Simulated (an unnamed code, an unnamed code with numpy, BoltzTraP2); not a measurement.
## ZnH2 (invented, CdI2 type): polar coupling, polarons and model mobilities

Wanted: Fröhlich constants, polaron energies and a first estimate of mobilities in ZnH2 (invented, CdI2 type). The cell was relaxed beforehand at this level; its volume lies 34.4 % under that of the starting entry.

Program: the unnamed code. Level of theory: DFT PBEsol, scalar-relativistic, plane waves, PAW. Results are calculated unless marked as measured.

## (1) The starting structure

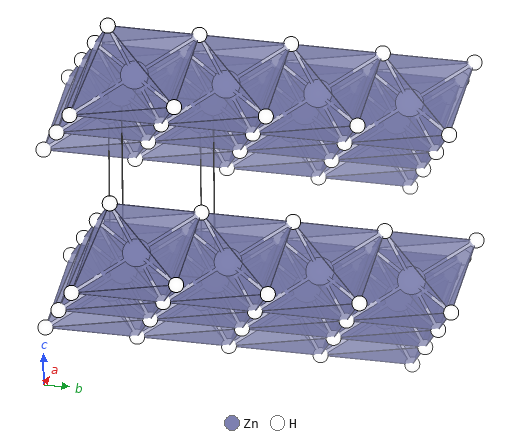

Start, viewed slightly off an axis; zinc blue, hydrogen white. 2×3×1 cells are drawn. Some periodic images of atoms are drawn too.

## (2) Tight relaxation

The runs that follow take small differences, which need a base closer to rest than an ordinary relaxation gives.

The input, input.yaml:

```yaml
crystal:
  lattice:
    - [2.7371842898, 2.611e-07, 0.0]
    - [-1.368592371, 2.3704709992, 0.0]
    - [0.0, 0.0, 4.3131784824]
  atoms:
    - { symbol: Zn, position: [0.0, 0.0, 0.0] }
    - { symbol: H, position: [0.3333333333, 0.6666666667, 0.2281445246] }
    - { symbol: H, position: [0.6666666667, 0.3333333333, 0.7718554754] }
kpoints:
  mp_grid: { grid: [12, 12, 6] }
hamiltonian:
  xc: pbesol
scf:
  occupations: { method: fixed }
output:
  forces: true
  stress: true
  eigenvalues: true
relax:
  adjacent_minimum: "off"
  f_tol: 0.001
  max_steps: 60
  cell: { stress_tol: 0.01 }
```

Launch:

```sh
dft run input.yaml --threads 2 --pin off --max-ram 5120MiB --backend cpu --events-out ev --progress --plain --runs-dir out
```

Numbers of over 12 decimals in the logs are rounded to 6 here.

The log of the run:

```text
Engine: dft, aarch64-unknown-linux-gnu
Pseudopotentials: kind: paw
Pseudopotential: Zn, paw, valence charge 12, recommended cutoff 420 eV (normal), Zn.paw
Pseudopotential: H, paw, valence charge 1, recommended cutoff 420 eV (normal), H.paw
Functional definition: PBEsol
  exchange = pbesol_x
  correlation = pbesol_c
Crystal: 3 atoms, lattice volume = 27.986 Å³
[...]
F+E_penalty+E_count = -3311.40401552 eV   max|allowed force component| = 6.359e-5 eV/Å   (the final SCF, on the basis selected at the relaxed cell)
  cell:  # Å, volume = 27.9666 Å³
    - [2.737101, 2.610809574004554e-7, 0]
    - [-1.368551, 2.370399, 0]
    - [0, 0, 4.310497]
  atoms:
    - { symbol: Zn, position: [0, 0, 0] }
    - { symbol: H, position: [0.333333, 0.666667, 0.228282] }
    - { symbol: H, position: [0.666667, 0.333333, 0.771718] }
[key lines of the parts left out:]
SCF converged after 5 iterations
Free energy (F): -3311.404016 eV
Fermi energy:    4.307065 eV
P = ⅓ Tr σ = 0.0006 GPa (0.006 kbar)
```

It took 4.8 s on 2 threads of Arm Neoverse V1, shared host; peak memory 0.32 GiB.

Little changed from the start: no atom moved by 0.005 Å and no cell edge by 0.1 %.

This step gave:

```
free energy                         : -3311.4040 eV
pressure                            : 5.62e-4 GPa
energy per atom                     : -1103.8013 eV
volume per atom                     : 9.322 Å³
VBM k                               : 0.25, 0.25, 0
CBM k                               : 0.3333, 0.3333, 0
gap on the ground-state mesh        : 1.794 eV
direct gap on the ground-state mesh : 3.201 eV
```

## (3) Effective masses

The curvature is taken from levels at small steps around each extremum, in 13 directions and at two step lengths.

The input, input.yaml:

```yaml
crystal:
  lattice:
    - [2.7371010642, 2.611e-07, 0.0]
    - [-1.3685507582, 2.3703989238, 0.0]
    - [0.0, 0.0, 4.3104968527]
  atoms:
    - { symbol: Zn, position: [0.0, 0.0, 0.0] }
    - { symbol: H, position: [0.3333333333, 0.6666666667, 0.2282822083] }
    - { symbol: H, position: [0.6666666667, 0.3333333333, 0.7717177917] }
kpoints:
  mp_grid: { grid: [12, 12, 6] }
hamiltonian:
  xc: pbesol
scf:
  occupations: { method: gaussian, width: 0.01 }
  n_extra_bands: 9
output:
  eigenvalues: true
  eigenstates:
    kpoints:
      - [0.333333333, 0.333333333, 0.0]
      - [0.336818319, 0.33159084, 0.0]
      - [0.333333334, 0.336351419, 0.0]
      - [0.333333333, 0.333333333, 0.005488295]
      - [0.33579759, 0.334235314, 0.0]
      - [0.33579759, 0.329967096, 0.0]
      - [0.33579759, 0.332101205, 0.003880811]
      - [0.33579759, 0.332101205, -0.003880811]
      [... 151 more points cut here ...]
checkpoint:
  read: start.run
  write: ck
  compress: false
  write_wavefunctions: false
  write_every: 100000
```

The log of the run:

```text
Warning: checkpoint.read: basis.xc_grid differs: saved 2, current 1 (points along each axis for each point of the dense box; where the key is left out runs that use forces, runs that use the stress, dielectric runs by a finite field, finite-displacement phonons, runs of phonons.displacement_patterns under a GGA or a meta-GGA, phonons by method: dfpt, dielectric runs by the response, runs on support functions, runs on [...]
[...]
--- Band table (eV; the first three rows and the last of 100) ---
  k-point 0: bands = [... 3 lower, -2.3056, -1.8510, -1.8510, 0.9857, 8.2984, 18.0715, 19.3764, 21.9236, ... 5 higher]
  k-point 1: bands = [... 3 lower, -2.3013, -1.8517, -1.8517, 0.4636, 9.2553, 17.9746, 19.1418, 22.0213, ... 5 higher]
  k-point 2: bands = [... 3 lower, -2.1897, -1.8529, -1.8529, -0.4834, 11.5142, 16.8209, 19.0859, 22.2357, ... 5 higher]
  k-point 99: bands = [... 3 lower, -2.2442, -1.8920, 2.9850, 2.9850, 6.8107, 9.8338, 9.8338, 10.0714, ... 5 higher]
[key lines of the parts left out:]
SCF converged after 2 iterations
Free energy (F): -3311.404040 eV
Fermi energy:    5.203846 eV
```

The job ended after 2.3 s (2 threads; peak memory 0.3 GiB; 4.3 s of CPU time).

This step gave:

```
gap                             : 1.747 eV
least direct gap at the extrema : 3.192 eV
```

Principal masses from central differences at 0.008 and 0.03 1/Å; none where several bands meet, where no mass tensor could be fitted or where the gap at the point is too small for a parabola. Band extrema:

| band | point | k1 | k2 | k3 | valleys in the zone | degeneracy | E - E_VBM (eV) | direct gap there (eV) | m1 (m_e) | m2 (m_e) | m3 (m_e) | DOS mass of one valley (m_e) | conductivity mass (m_e) | non-parabolicity (1/eV) |
| --- | --- | --- | --- | --- | --- | --- | --- | --- | --- | --- | --- | --- | --- | --- |
| conduction | K | 0.3333 | 0.3333 | 0 | 2 | 1 | 1.747 | 3.398 | 0.217 | 0.217 | 1.59 | 0.421 | 0.304 | - |
| conduction | (0,0.44,-0.42) | 0 | 0.4395 | -0.4192 | 6 | 1 | 2.311 | 3.192 | 0.135 | 0.801 | 1.11 | 0.494 | 0.314 | - |
| valence | Γ-K 0.71 | 0.2363 | 0.2363 | 0 | 6 | 1 | 0 | 3.984 | 0.319 | 0.577 | 1.2 | 0.604 | 0.526 | - |

The refined gap is 1.747 eV, 47 meV under the value on the ground-state mesh, which misses an extremum.

## (4) Deformation potentials

Levels of different cells share no zero. Differences between bands need none; single edges are taken against the potential at the nuclei.

This step: DFT PBEsol, scalar-relativistic, plane waves, PAW (unnamed code with numpy post-processing).

Numbers from this step:

```
conduction volume potential             : -4.772 eV, from the electrostatic potential at the nuclei
valence volume potential                : -2.601 eV, from the electrostatic potential at the nuclei
longitudinal constants                  : 119.1, 119.1, 10.8 GPa, along x, y and z of the run's Cartesian frame, ions relaxed
modulus for uniform scaling (Voigt)     : 42.1 GPa
bulk modulus                            : 9.6 GPa
volume deformation potential of the gap : -2.171 eV, dE_gap/dlnV
```

Central differences at +-0.005; hydro per unit volume strain; mean over a degenerate set; potential at the nuclei: smooth potential under a Gaussian of 0.2 Å, mean over atoms; neither reference gives absolute potentials. Deformation, by row:

| strain | band | point | kx (Å⁻¹) | ky (Å⁻¹) | kz (Å⁻¹) | dE/d(strain), from the electrostatic potential at the nuclei (eV) | the same from the deepest semicore band (eV) | lowest branch less the mean (eV) | highest branch less the mean (eV) |
| --- | --- | --- | --- | --- | --- | --- | --- | --- | --- |
| hydro | conduction | K | -1.53 | 0 | 0 | -4.772 | - | - | - |
| hydro | conduction | (0,0.44,-0.42) | -1.009 | 0.583 | 0.611 | -1.104 | - | - | - |
| hydro | valence | Γ-K 0.71 | -1.085 | 0 | 0 | -2.601 | - | - | - |
| xx | conduction | K | -1.53 | 0 | 0 | -8.356 | - | - | - |
| xx | conduction | (0,0.44,-0.42) | -1.009 | 0.583 | 0.611 | -5.734 | - | - | - |
| xx | conduction | (0,0.44,-0.42) | 0 | -1.165 | 0.611 | 3.27 | - | - | - |
| xx | valence | Γ-K 0.71 | -1.085 | 0 | 0 | -6.435 | - | - | - |
| xx | valence | Γ-K 0.71 | -0.542 | -0.94 | 0 | -1.205 | - | - | - |
| zz | conduction | K | -1.53 | 0 | 0 | 2.414 | - | - | - |
| zz | conduction | (0,0.44,-0.42) | -1.009 | 0.583 | 0.611 | 2.433 | - | - | - |
| zz | valence | Γ-K 0.71 | -1.085 | 0 | 0 | -1.815 | - | - | - |

One per cent more volume, by uniform scaling, moves the gap of 1.75 eV by -22 meV.

## (5) Linear response at Γ

Polar scattering is set by the two dielectric constants and the longitudinal optical modes, which linear response at the zone centre gives.

This step: DFT PBEsol, scalar-relativistic, plane waves, PAW (unnamed code).

input.yaml, the sections that differ from step 3:

```yaml
scf:
  occupations: { method: fixed }
output:
  eigenvalues: true
phonons:
  method: dfpt
  dielectric: true
  rigid_motions: translations
# crystal, kpoints, hamiltonian: as in step 3
# checkpoint: removed
```

The log of the run:

```text
[...]
Crystal: 3 atoms, lattice volume = 27.967 Å³
Basis set: ecut = 420 eV, 537 PW (Γ), exchange–correlation on 40×40×60 points (8 copies of the dense FFT grid, shifted against one another)
Bands: 11, of which v1, the nominal top of the filled ones, is band 7 counted from 1 (6 counted from 0)
Symmetry: 12 space group operations
k-points: 242 of 864 (irreducible under 2 space group operations, time reversal used)
[...]
optical modes at Γ + LO–TO along q̂ = [1.0000, 0.0000, 0.0000]:
      ω (cm⁻¹)  modes    IR ((D/Å)²/amu)
[...]
optical modes at Γ + LO–TO along q̂ = [0.0000, 1.0000, 0.0000]:
      ω (cm⁻¹)  modes    IR ((D/Å)²/amu)
[...]
optical modes at Γ + LO–TO along q̂ = [0.0000, 0.0000, 1.0000]:
      ω (cm⁻¹)  modes    IR ((D/Å)²/amu)
        417.07      2           145.0389
        989.34      2             0.0000
        995.02      1             6.0406
       1139.03      1             0.0000
[key lines of the parts left out:]
SCF converged after 8 iterations
Free energy (F): -3311.404016 eV
Fermi energy:    4.307064 eV
```

Run time: 52 s. Hardware: 2 threads; peak memory 0.62 GiB; 1.7 min of CPU time.

Numbers from this step:

* point group: -3m

ε∞:

```
9.08 0.00 0.00
0.00 9.08 0.00
0.00 0.00 3.84
```

ε₀ (ions relaxed, fixed cell):

```
40.88  0.00  0.00
 0.00 40.88  0.00
 0.00  0.00  4.37
```

Born charge (rows field, columns displacement) (e), principal values of the symmetric part by kind of site:

| atom | atoms with these values | low | middle | high | mean |
| --- | --- | --- | --- | --- | --- |
| Zn1 | 1 | 0.72 | 2.48 | 2.48 | 1.89 |
| H2 | 2 | -1.24 | -1.24 | -0.36 | -0.95 |

In full for H2:

```
-1.24  0.00  0.00
 0.00 -1.24  0.00
 0.00  0.00 -0.36
```

Transverse modes. Infrared lines, with heights relative to the strongest:

| position (cm⁻¹) | label | IR intensity ((D/A)^2/amu), degenerate modes summed, relative |
| --- | --- | --- |
| 417 | Eu | 100 |
| 933 | A2u | 4.2 |
| 989 | Eg | 0.0 |
| 1139 | A1g | 0.0 |

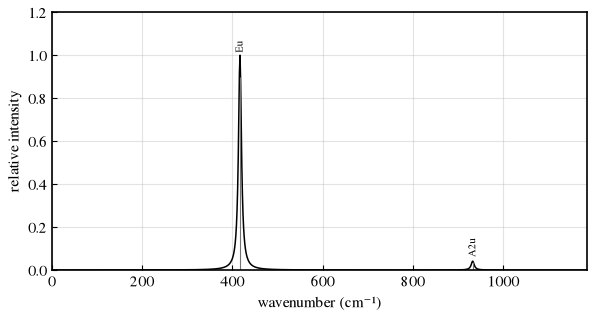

The infrared spectrum, broadened with Lorentzians of width 8 cm⁻¹; bars mark the lines.

No LO-TO term; unit eigenvectors of the mass-weighted matrix. The modes at Γ (shares of kinetic energy by element, %):

| mode | frequency (cm⁻¹) | symmetry | Zn % | H % |
| --- | --- | --- | --- | --- |
| 1 | 0.0 | - | 97 | 3 |
| 2 | 0.0 | - | 97 | 3 |
| 3 | 0.0 | - | 97 | 3 |
| 4 | 417.1 | Eu | 3 | 97 |
| 5 | 417.1 | Eu | 3 | 97 |
| 6 | 932.7 | A2u | 3 | 97 |
| 7 | 989.3 | Eg | 0 | 100 |
| 8 | 989.3 | Eg | 0 | 100 |
| 9 | 1139.0 | A1g | 0 | 100 |

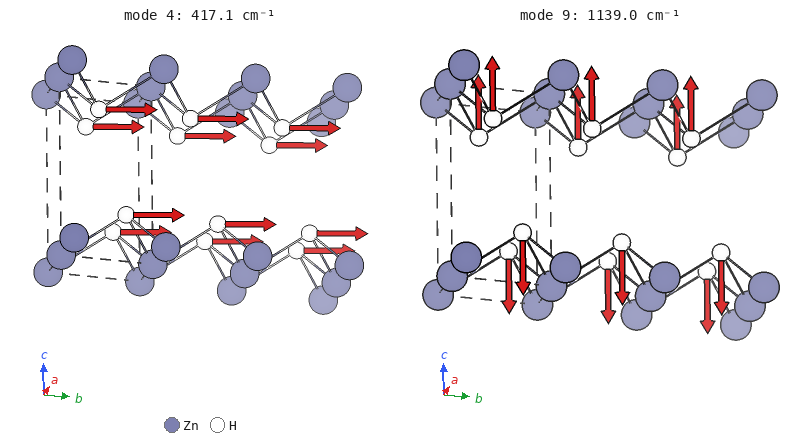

Displacement patterns of modes 4 and 9 at Γ; arrows are exaggerated. Bonds to atoms that aren't drawn are left out. 2×3×1 cells are drawn. Some periodic images of atoms are drawn too.

The ions raise the dielectric constant from 7.33 to 28.7, as means over the axes. At Γ itself the modes leave out the LO-TO term; with it the longitudinal polar modes lie above their transverse partners.

## (6) Models fed with these numbers

The masses and dielectric data now enter closed formulas: Feynman's polaron for polar coupling, and, with the potentials and the stiffness, relaxation times for acoustic, polar and impurity scattering.

This step: DFT PBEsol, scalar-relativistic, plane waves, PAW (unnamed code with numpy post-processing).

Numbers from this step:

* electron hydrogenic level: 5.02 meV, effective-mass donor or acceptor, conductivity mass and static constant
* electron bohr radius: 49.9 Å
* hole hydrogenic level: 8.69 meV, effective-mass donor or acceptor, conductivity mass and static constant
* hole bohr radius: 28.9 Å
* Fröhlich estimate of the gap shift: -180.5 meV, zero-point, weak-coupling estimate
* Wannier exciton binding: 48.8, 3.18 meV, with eps_inf and with eps_static

Parabolic valleys; elastic rates added, polar scattering with in-scattering (Rode's ladder). Holes at 300 K, model:

| n = N_ionised (cm^-3) | mobility (cm²/Vs) | \|S\| (uV/K) | conductivity (S/cm) | power factor (uW/cm K²) |
| --- | --- | --- | --- | --- |
| 1.00e15 | 749 | 1147 | 0.12 | 0.158 |
| 1.00e16 | 742 | 950 | 1.19 | 1.07 |
| 1.00e17 | 704 | 755 | 11.3 | 6.43 |
| 1.00e18 | 566 | 568 | 90.7 | 29.2 |
| 1.00e19 | 344 | 380 | 552 | 79.8 |
| 1.00e20 | 206 | 177 | 3300 | 104 |

Isotropic Froehlich model, one effective LO mode; binding, v, w, mass and radius near 0 K, while the mobility takes v and w at 300 K. Polarons, by row:

| carrier | Froehlich alpha | alpha hw (meV) | Feynman binding energy (meV) | v | w | model mass v²/w² (band masses) | radius (Å) | Hellwarth mobility at 300 K (cm²/Vs) |
| --- | --- | --- | --- | --- | --- | --- | --- | --- |
| electron | 0.719 | 82.1 | 83.2 | 3.02 | 2.85 | 1.12 | 26.8 | 484 |
| hole | 0.861 | 98.4 | 99.9 | 3.04 | 2.84 | 1.15 | 20.4 | 227 |

300 K, model. Table of mobility, hole, mobility by carriers:

| carriers (cm^-3) | mobility, hole, mobility (cm²/Vs) |
| --- | --- |
| 1.0e15 | 749 |
| 1.0e16 | 742 |
| 1.0e17 | 704 |
| 1.0e18 | 566 |
| 1.0e19 | 344 |
| 1.0e20 | 206 |

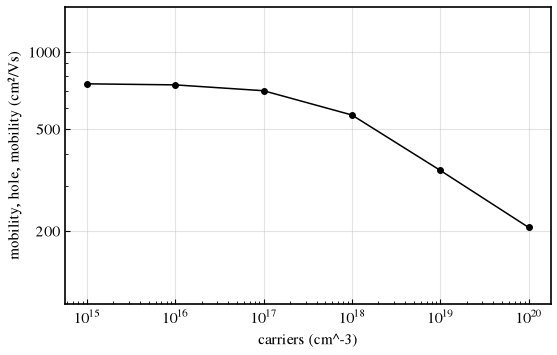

Mobility, hole, mobility, plotted against carriers.

Models at n = N_ionised = 1e16 cm^-3; no intervalley or optical deformation scattering. Table of electron mobility, Hellwarth polaron by temperature:

| temperature (K) | electron mobility, Hellwarth polaron (cm²/Vs) |
| --- | --- |
| 100 | 1.2e6 |
| 150 | 21800 |
| 200 | 3110 |
| 300 | 484 |
| 400 | 201 |
| 500 | 120 |
| 700 | 68.1 |

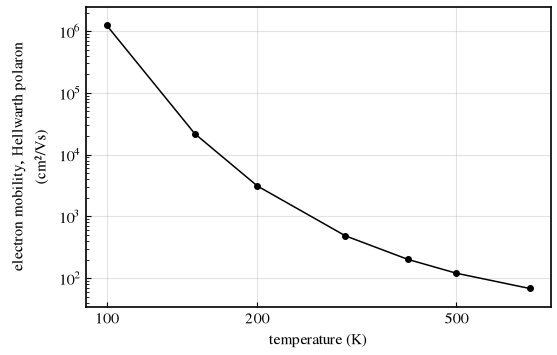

Electron mobility, Hellwarth polaron, plotted against temperature.

Models at n = N_ionised = 1e16 cm^-3; no intervalley or optical deformation scattering. Table of hole mobility by temperature; values in cm²/Vs:

| temperature (K) | Hellwarth polaron | acoustic | polar optical | impurity | total |
| --- | --- | --- | --- | --- | --- |
| 100 | 5.8e5 | 15800 | 7.1e6 | 58600 | 9490 |
| 150 | 10200 | 8590 | 89300 | 96200 | 6110 |
| 200 | 1460 | 5580 | 9970 | 1.4e5 | 3150 |
| 300 | 227 | 3040 | 1050 | 2.3e5 | 742 |
| 400 | 93.8 | 1970 | 318 | 3.3e5 | 266 |
| 500 | 56.3 | 1410 | 148 | 4.4e5 | 131 |
| 700 | 31.9 | 853 | 59.4 | 6.9e5 | 55 |

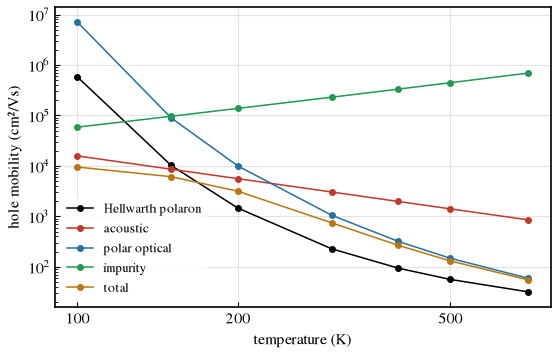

Hole mobility, plotted against temperature.

Formulas: α = (e²/4πε₀ħ)(1/ε∞ − 1/ε₀)√(m/2ħω) with the density-of-states mass of one valley; Feynman's variational v and w at temperature (Ōsaka), with Hellwarth's mobility on the conductivity mass; acoustic rate ∝ D² kT g(E)/C; Brooks–Herring impurities; elastic rates added at each energy, and the polar term solved with its in-scattering on Rode's ladder of energies E ± ħω; hydrogenic level 13.6 eV · m/ε₀² on the conductivity mass. The relaxation-time rows were computed again from the same inputs, since a first pass had left out the in-scattering and read low.

The models took:

| Quantity | Value |
| --- | --- |
| masses from | DFT PBEsol, scalar-relativistic, plane waves, PAW  |
| coupling from | DFT PBEsol, scalar-relativistic, plane waves, PAW  |
| ε∞ | 7.334  |
| ε static | 28.71  |
| LO energy | 114.3 meV, effective (Hellwarth-Biaggio B) |
| longitudinal modulus | 83 GPa |
| potential reference | electrostatic potential at the nuclei  |
| electron DOS mass | 0.421 m_e, one valley and band |
| electron conductivity mass | 0.304 m_e |
| electron valleys or bands | 2  |
| hole DOS mass | 0.604 m_e, one valley and band |
| hole conductivity mass | 0.526 m_e |
| hole valleys or bands | 6  |
| hole deformation potential | 2.6 eV (0.5 at least) |

## (7) Outcome

| Item | Value |
| --- | --- |
| electron polaron | α = 0.719, binding 83.2 meV, Hellwarth mobility (polar modes) 484 cm²/Vs at 300 K |
| hole polaron | α = 0.861, binding 99.9 meV, Hellwarth mobility (polar modes) 227 cm²/Vs at 300 K |
| hole mobility, model, 300 K, 1e17 cm⁻³ | 704 cm²/Vs |
| electron hydrogenic level | 5.02 meV, effective-mass donor or acceptor, conductivity mass and static constant |
| electron bohr radius | 49.9 Å |
| hole hydrogenic level | 8.69 meV, effective-mass donor or acceptor, conductivity mass and static constant |
| hole bohr radius | 28.9 Å |
| Fröhlich estimate of the gap shift | -180.5 meV, zero-point, weak-coupling estimate |
| Wannier exciton binding | 48.8, 3.18 meV, with eps_inf and with eps_static |

In words: The relaxation-time mobilities include in-scattering, computed again from the inputs after a first pass without it. Both carriers couple weakly to the polar modes (α under 1), and a band picture holds. No relaxation-time mobility is given for the electron: the model takes no shear part into its acoustic potential for this edge. The continuum model cannot tell whether a carrier traps itself on a few atoms, as holes do in many halides and oxides. Two models stand side by side: the polaron model dresses the carrier and counts polar modes alone, while the relaxation-time model keeps the bare mass and adds acoustic and impurity scattering, so their mobilities need not agree. Hellwarth's formula also reads low where kT is well under the phonon energy, by about 3kT/2ħω. For holes at 300 K and 1e16 cm⁻³ the polar optical scattering limits the model's mobility. The masses differ strongly by direction, which one averaged mobility hides. These are closed-form models on parabolic, isotropic bands, good for trends. They leave out intervalley, optical deformation and piezoelectric scattering, so where polar coupling is weak the mobilities can be several times too high, for holes up to ten times. Semilocal functionals usually give gaps that are too small, and light masses that are too light along with them. The structure was built on a prototype and is not known to exist; its stability against other structures was not tested.

[Launcher and loader lines and one remark on files are left out of these logs.]

[Logs are printed without paths, hosts, clocks, repeated set-up lines and the standing remarks that a program may print on its own settings, such as how far it seeks lower states.]

[Hosts, paths, dates, database ids (printed as entryN), source tags and the programs' standing remarks are cut or masked in the printed files.]
